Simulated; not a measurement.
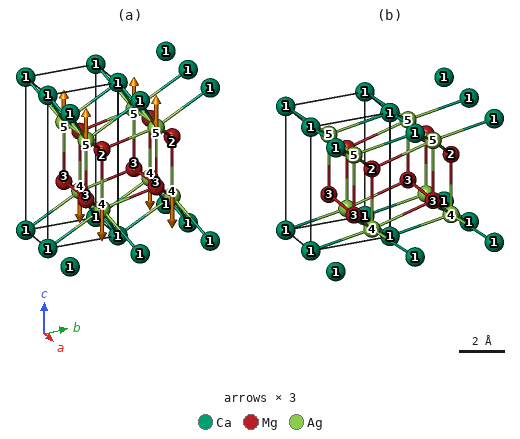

The structure of crystalline CaMg$_{2}$Ag$_{2}$ (a generated structure, set up in P-3m1) before (left) and after (right) a relaxation, at one scale. The orange arrows give the displacements (the part carried along by the change of the cell is left out), 3 times their true length.

A ball-and-stick model of the cell of the calculation, repeated 2 × 2 × 1 with one cell outlined, seen slightly off an axis.

Method: DFT, PAW plane waves, r2SCAN. (plane-wave cutoff 500 eV; k-point mesh 5 × 5 × 3; occupations gaussian; smearing width 0.1264 eV; no spin polarisation; cell and atoms relaxed; at most 40 steps)

Q: Describe what moved and what it gained.

A: The largest moves relative to the cell, 0.50 Å, are those of Ag4 and Ag5. Ag5 goes along +c. By element the largest moves are Ag 0.50 Å, Mg 0.05 Å. Ca stays in place. The volume changes by +3.2 %, with a = b 4.348 → 4.912 Å (+13.0 %), c 7.043 → 5.692 Å (−19.2 %). Among the contacts that change: Mg2–Ag4 4.304 → 2.929 Å, Mg2–Ag5 2.669 → 3.072 Å, Ca1–Ag4 3.031 → 2.967 Å, Mg2–Ag4 (another image) 2.738 → 2.764 Å. New near contacts form: Mg2–Ag4 (4.30 → 2.93 Å), Mg3–Ag5 (4.30 → 2.93 Å). Among the angles between lasting bonds that change: Ag4–Ca1–Ag5 88.4° → 68.3°, Ag4–Ca1–Ag4 91.6° → 111.7°, Ag5–Mg2–Ag5 109.1° → 106.1°. The space group stays P-3m1 (No. 164). After 10 accepted moves (11 points after the start) the energy has fallen by 128 meV per atom. Largest force component: 0.18 eV/Å at the start, 0.0026 eV/Å at the end. Pressure: 4.29 GPa at the start and 0.03 GPa at the end. The SCF was repeated once at an unchanged geometry on a basis and grid sized afresh for the cell, which shifted the energy by 1.1 meV per atom at most. The run took about 60 core-seconds on a shared host.
